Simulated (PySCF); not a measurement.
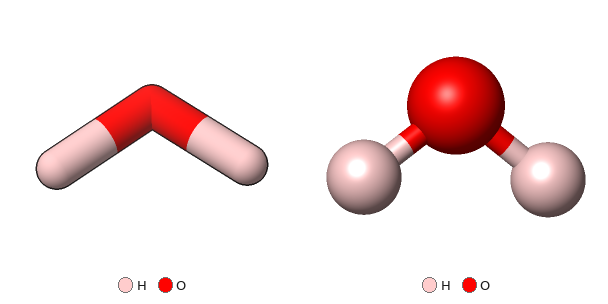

Both panels show the same species.

The computed structure is the end point of a PBE0-D4/def2-TZVP optimisation. No frequency run is at hand to confirm it as a minimum.

Describe the molecule.

It has 3 atoms: 2 hydrogen and 1 oxygen (H2O). This geometry has C2v symmetry. Coordination: 1 O bent.

Cost: a run of the PBE0-D4/def2-TZVP relaxation behind this (3 atoms in its input) needed 2.1 s of wall time on 4 threads of Arm Neoverse V1. The host was shared with other jobs.
